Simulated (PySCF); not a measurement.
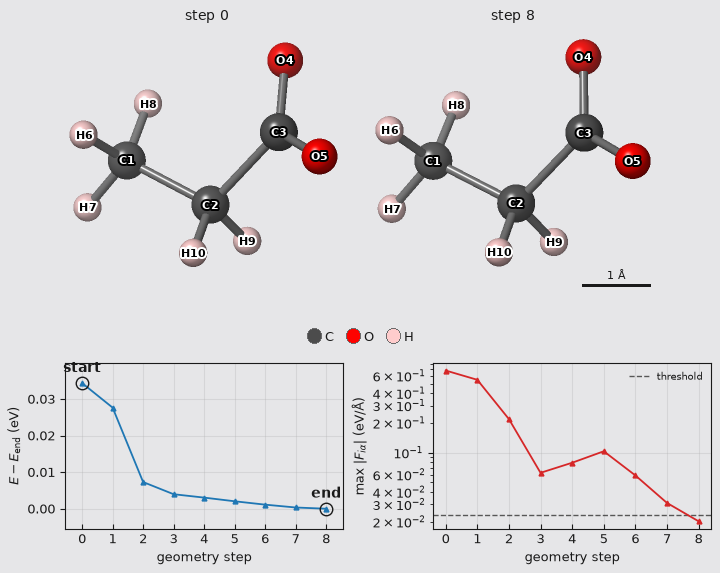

First and last geometry of a relaxation of C$_{3}$H$_{5}$O$_{2}$ (charge −1), with the history of the run. The picture is a ball-and-stick view, seen at a tilt.

The start comes from GFN2-xTB.

The calculation used PBE0-D3(BJ)/def2-SVP geometry optimisation, gas phase (PySCF). 

**Did the run converge, and what did it change?**

It converged. The largest move after the best rigid fit is that of O4, 0.16 Å. By element the largest moves are O 0.16 Å, H 0.08 Å, C 0.03 Å. Among the contacts that change: C2–C3 1.593 → 1.571 Å, C1–H6 1.090 → 1.104 Å, C2–H9 1.095 → 1.107 Å, C1–H7 1.095 → 1.106 Å. Bond angles that change, for instance: H9–C2–H10 108.1° → 106.0°. Over 8 geometry steps the energy falls by 0.034 eV. Largest force component: 0.68 eV/Å at the start, 0.02 eV/Å at the end. The run took of the order of 30 core-seconds on a shared host.

Limits of the set-up: the basis has no diffuse functions, which an anion needs.
